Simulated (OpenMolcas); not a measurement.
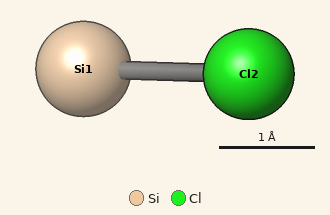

**Figure 1.** The structure as given in the input (ball-and-stick view, seen at a tilt; atoms are numbered from 1 in the order of the input). Bond lengths as drawn: Cl–Si 2.07 Å.

Excited-state calculation of SiCl (part 1 of 2)

- system: SiCl, multiplicity 2, SMILES [Si]Cl
- method: NEVPT2/ANO-RCC-VDZ, DKH2 (OpenMolcas 26.06)

The geometry comes from this level: PBE0-D4/def2-TZVP.

The program's output:
```
--- Start Module: gateway ---

                                              &GATEWAY

                       available to each process: 1.9 GB of memory, 1 thread

++    Symmetry information:
      ---------------------

                    Character Table for C1

                             E
                    a        1  x, y, xy, Rz, z, xz, Ry, yz, Rx, I
--

++    Basis set information:
      ----------------------

      Basis set label: SI.ANO-RCC...4S3P.

      Electronic valence basis set:
      ------------------
      Associated Effective Charge  14.000000 au
      Associated Actual Charge     14.000000 au
      Nuclear Model: Point charge

      Shell  nPrim  nBasis  Cartesian Spherical Contaminant
         s      17       4        X
         p      12       3        X

      Basis set label: CL.ANO-RCC...4S3P.

      Electronic valence basis set:
      ------------------
      Associated Effective Charge  17.000000 au
      Associated Actual Charge     17.000000 au
      Nuclear Model: Point charge

      Shell  nPrim  nBasis  Cartesian Spherical Contaminant
         s      17       4        X
         p      12       3        X
--

++    Molecular structure info:
      -------------------------

                    ************************************************
                    **** Cartesian Coordinates / bohr, angstrom ****
                    ************************************************

     Center  Label                x              y              z                     x              y              z
        1      SI1              1.666379      -0.554937       0.854383              0.881810      -0.293660       0.452120
        2      CL2             -1.666379       0.554937      -0.854383             -0.881810       0.293660      -0.452120
--

            Nuclear Potential Energy             60.92761398 au

--- Stop Module: gateway /rc=_RC_ALL_IS_WELL_ ---

--- Start Module: seward ---

                                              &SEWARD

                       available to each process: 1.9 GB of memory, 1 thread

               SEWARD will generate:
                  Multipole Moment integrals up to order  2
                  Kinetic Energy integrals
                  Nuclear Attraction integrals (point charge)
                  One-Electron Hamiltonian integrals
                  Velocity integrals
                  Relativistic Douglas-Kroll-Hess integrals:
                    - Parametrization         : EXP
                    - DKH order of Hamiltonian: 2
                    - DKH order of Properties : 0
                         - multipole moment operators
                         - electric potential operators
                         - contact operators
                  Orbital angular momentum around ( -0.1851   0.0616  -0.0949 )
                  Velocity quadrupole around ( -0.1851   0.0616  -0.0949 )
                  Atomic mean-field integrals
                  Two-Electron Repulsion integrals

                   Integrals are discarded if absolute value <: 1.00E-14
                   Integral cutoff threshold is set to       <: 1.00E-16

            Nuclear Potential Energy             60.92761398 au

      Basis set specifications :
      Symmetry species         a
      Basis functions           26

--- Stop Module: seward /rc=_RC_ALL_IS_WELL_ ---
--- Module seward spent 1 second ---

--- Start Module: rasscf ---

                                              &RASSCF

                       available to each process: 1.9 GB of memory, 1 thread

      Header of the ONEINT file:
      --------------------------

      OrdInt status: non-squared

      Cartesian coordinates in angstrom:
      -----------------------------------------------------
      No.  Label        X            Y            Z
      -----------------------------------------------------
       1   SI1        0.88181000  -0.29366000   0.45212000
       2   CL2       -0.88181000   0.29366000  -0.45212000
      -----------------------------------------------------
      Nuclear repulsion energy =   60.92761398

++    Wave function specifications:
      -----------------------------

      Number of closed shell electrons          20
      Number of electrons in active shells      11
      Max number of holes in RAS1 space          0
      Max nr of electrons in RAS3 space          0
      Number of inactive orbitals               10
      Number of active orbitals                  8
      Number of secondary orbitals               8
      Spin quantum number                      0.5
      State symmetry                             1
--

++    Orbital specifications:
      -----------------------

      Symmetry species                           1
                                                 a
      Frozen orbitals                            0
      Inactive orbitals                         10
      Active orbitals                            8
      RAS1 orbitals                              0
      RAS2 orbitals                              8
      RAS3 orbitals                              0
      Secondary orbitals                         8
      Deleted orbitals                           0
      Number of basis functions                 26
--

++    CI expansion specifications:
      ----------------------------

      Number of CSFs                          1008
      Number of determinants                  1568
      Number of root(s) required                 3
      Root chosen for geometry opt.              3
      CI roots used                              1     2     3
      weights                                0.333 0.333 0.333
      highest root included in the CI            3
      max. size of the explicit Hamiltonian    200
--

++    Optimization specifications:
      ----------------------------

      RASSCF algorithm: Conventional
      Maximum number of macro iterations       200
      Maximum number of SX iterations          100
      Threshold for RASSCF energy            1.000E-08
      Threshold for max MO rotation          1.000E-01
      Threshold for max BLB element          1.000E-04
      Level shift parameter                  5.000E-01
      Make Quasi-Newton update
--

      The MO-coefficients are taken from the file:
      step2.RasOrb
      Title: RASSCF average (pseudo-natural) orbitals

      Total molecular charge    0.00

      ************************************************************************************************************************
      *                                            Wave function control section                                             *
      ************************************************************************************************************************

                                         RASSCF iterations: Energy and convergence statistics
                                         ----------------------------------------------------

          iter iter root      energy       change     param      element    value   shift minimum  type update hh:mm:ss
 Nr of preliminary CI iterations:   4
        1   1    5    0  -750.39529479    0.00E+00   6.10E-04   14  25 1  1.84E-04*  0.20   0.00    SX    NO    0:00:00
        2   1    4    0  -750.39529488   -8.28E-08*  2.40E-04   15  22 1 -3.11E-05   0.20   0.00    SX    NO    0:00:00
        3   1    4    0  -750.39529488   -2.07E-09   1.00E-04   15  22 1 -9.68E-06   0.20   0.00    SX    NO    0:00:00
        4   6    5    0  -750.39530105   -6.17E-06*  5.45E-04   13  24 1 -1.52E-04*  0.20   0.00    SX    NO    0:00:00
        5   1    4    0  -750.39530111   -5.47E-08* -2.35E-04   15  22 1  2.70E-05   0.20   1.05    QN   YES    0:00:00
        6   3    4    0  -750.39530112   -1.10E-08* -1.57E-03   13  24 1 -2.37E-05   0.20   1.02    QN   YES    0:00:00
        7   3    5    0  -750.39530108    3.40E-08* -9.23E-04   15  22 1 -1.26E-04*  0.20   0.16    LS   YES    0:00:00
        8   1    4    0  -750.39530111   -3.05E-08* -2.92E-04   11  26 1 -5.07E-05   0.20   1.31    QN   YES    0:00:00
        9   3    4    0  -750.39530112   -4.20E-09  -1.11E-04   11  26 1 -2.86E-05   0.20   1.15    QN   YES    0:00:00
      Convergence after  9 iterations
       10   1    4    0  -750.39530112   -7.75E-10  -1.11E-04   11  26 1 -1.72E-05   0.20   1.15    QN   YES    0:00:00

      ************************************************************************************************************************
                                                      Wave function printout:
                       occupation of active orbitals, and spin coupling of open shells (u,d: Spin up or down)
      ************************************************************************************************************************

      Note: transformation to natural orbitals
      has been made, which may change the order of the CSFs.

      printout of CI-coefficients larger than  0.05 for root  1
      energy=    -750.440046
      conf/sym  11111111     Coeff  Weight
             1  22222u00   0.14159 0.02005
             3  222220u0  -0.96810 0.93722
             5  222202u0   0.12799 0.01638
            20  222200u2  -0.06981 0.00487

      printout of CI-coefficients larger than  0.05 for root  2
      energy=    -750.440046
      conf/sym  11111111     Coeff  Weight
             1  22222u00   0.96810 0.93722
             3  222220u0   0.14159 0.02005
             8  22220u20   0.12799 0.01638
            19  22220u02   0.06981 0.00487

      printout of CI-coefficients larger than  0.05 for root  3
      energy=    -750.305811
      conf/sym  11111111     Coeff  Weight
             2  2222u200   0.12327 0.01519
             7  2222u020   0.12327 0.01519
             9  2222200u  -0.95184 0.90599
            11  2222020u   0.12516 0.01566
            14  2222002u   0.12516 0.01566
            32  222u20du  -0.05591 0.00313
            65  22u22d0u  -0.05591 0.00313
           364  22uu2ddu  -0.06627 0.00439

      Natural orbitals and occupation numbers for root  1
      sym 1:   1.999797   1.986722   1.987339   1.995701   1.949907   0.048178   1.004029   0.028328

      Natural orbitals and occupation numbers for root  2
      sym 1:   1.999797   1.986722   1.995701   1.987339   1.949907   1.004029   0.048178   0.028328

      Natural orbitals and occupation numbers for root  3
      sym 1:   1.999883   1.991760   1.979695   1.979695   1.900072   0.084586   0.084586   0.979723

      ************************************************************************************************************************
      *                                                    Final results                                                     *
      ************************************************************************************************************************

++    Final optimization conditions:
      ------------------------------

      Average CI energy                            -750.39530112
      RASSCF energy for state  3                   -750.30581133
      Super-CI energy                                -0.00000000
      RASSCF energy change                            0.00000000
      Max change in MO coefficients              -1.104E-04
      Max non-diagonal density matrix element    -1.107E-04
      Maximum BLB matrix element                 -1.718E-05
      (orbital pair  11,  26 in symmetry   1)
      Norm of electronic gradient            3.425E-02
--

      Final state energy(ies):
      ------------------------

::    RASSCF root number  1 Total energy:   -750.44004601
::    RASSCF root number  2 Total energy:   -750.44004601
::    RASSCF root number  3 Total energy:   -750.30581133
      Von Neumann Entropy (Root   1) =  0.77315

      Mulliken population analysis for root number:  1
      -----------------------------------------------

++    Molecular charges:
      ------------------

      Mulliken charges per centre
      ---------------------------

                SI1     CL2
      Total   13.6521 17.3479

      N-E      0.3479 -0.3479

      Total electronic charge=   31.000000

      Total            charge=   -0.000000
--

      Expectation values of various properties for root number:  1
      -----------------------------------------------------------

++    Molecular properties:
      ---------------------

      Charge (e):
                      =   -0.0000
      Dipole Moment (debye):
      Origin of the operator (angstrom)=   -0.0980    0.0326   -0.0502
                   X=  1.6932E+00               Y= -5.6386E-01               Z=  8.6812E-01           Total=  1.9845E+00
      Quadrupole Moment (debye*angstrom):
      Origin of the operator (angstrom)=   -0.0980    0.0326   -0.0502
                  XX= -2.8461E+01              XY=  8.5432E-01              XZ= -1.6501E-01              YY= -2.4545E+01
                  YZ=  1.1167E+00              ZZ= -2.7783E+01
      In traceless form (debye*angstrom)
                  XX= -2.2968E+00              XY=  1.2815E+00              XZ= -2.4752E-01              YY=  3.5765E+00
                  YZ=  1.6751E+00              ZZ= -1.2797E+00
--

      Mulliken spin population analysis for root number:  1
      ---------------------------------------------------

++    Molecular charges:
      ------------------

      Mulliken spin population per centre
      ---------------------------

                SI1     CL2
      Total    0.9912  0.0088

      Total electronic spin=    1.000000
--

      LoProp population analysis for root number:  1
      -----------------------------------------------

++    LoProp analysis:
      ----------------

++    Static properties:
      ------------------

      LoProp Charges per center

                   SI1      CL2
      Nuclear     14.0000  17.0000
      Electronic -13.7803 -17.2197

      Total        0.2197  -0.2197
--

      Natural Bond Order analysis for root number:  1

++    Natural Bond Order analysis
      ---------------------------
      Based on LoProp computed density
      -------------------------------------------------------------------------------------
      Atom A       Atom B       Bond Order
      -------------------------------------------------------------------------------------
      NBO located      0.983 non-bonded electrons on atom SI1
      NBO located      0.998 non-bonded electrons on atom SI1
      NBO located      0.998 non-bonded electrons on atom SI1
      NBO located      1.000 non-bonded electrons on atom SI1
      NBO located      1.000 non-bonded electrons on atom SI1
      NBO located      1.000 non-bonded electrons on atom SI1
      NBO located      0.967 non-bonded electrons on atom CL2
      NBO located      0.978 non-bonded electrons on atom CL2
      NBO located      0.999 non-bonded electrons on atom CL2
      NBO located      1.000 non-bonded electrons on atom CL2
      NBO located      1.000 non-bonded electrons on atom CL2
      NBO located      1.000 non-bonded electrons on atom CL2
      NBO located      1.000 non-bonded electrons on atom CL2
      The remaining    2.495 electrons are to be considered as diffuse
--

--

      Von Neumann Entropy (Root   2) =  0.77315

      Mulliken population analysis for root number:  2
      -----------------------------------------------

++    Molecular charges:
      ------------------

      Mulliken charges per centre
      ---------------------------

                SI1     CL2
      Total   13.6521 17.3479

      N-E      0.3479 -0.3479

      Total electronic charge=   31.000000

      Total            charge=   -0.000000
--

      Expectation values of various properties for root number:  2
      -----------------------------------------------------------

++    Molecular properties:
      ---------------------

      Charge (e):
                      =   -0.0000
      Dipole Moment (debye):
      Origin of the operator (angstrom)=   -0.0980    0.0326   -0.0502
                   X=  1.6932E+00               Y= -5.6386E-01               Z=  8.6812E-01           Total=  1.9845E+00
      Quadrupole Moment (debye*angstrom):
      Origin of the operator (angstrom)=   -0.0980    0.0326   -0.0502
                  XX= -2.7648E+01              XY=  5.2766E-01              XZ= -1.9627E+00              YY= -2.7874E+01
                  YZ= -4.0816E-01              ZZ= -2.5267E+01
      In traceless form (debye*angstrom)
                  XX= -1.0774E+00              XY=  7.9149E-01              XZ= -2.9440E+00              YY= -1.4164E+00
                  YZ= -6.1225E-01              ZZ=  2.4938E+00
--

      Mulliken spin population analysis for root number:  2
      ---------------------------------------------------

++    Molecular charges:
      ------------------
```

Timing: the OpenMolcas run behind this (2 atoms in its input) needed 9.6 s on one thread of AMD EPYC 7R43 (Zen 3). The command was `pymolcas step15.inp > step15.log`. The host was shared with other jobs, which can slow a run.
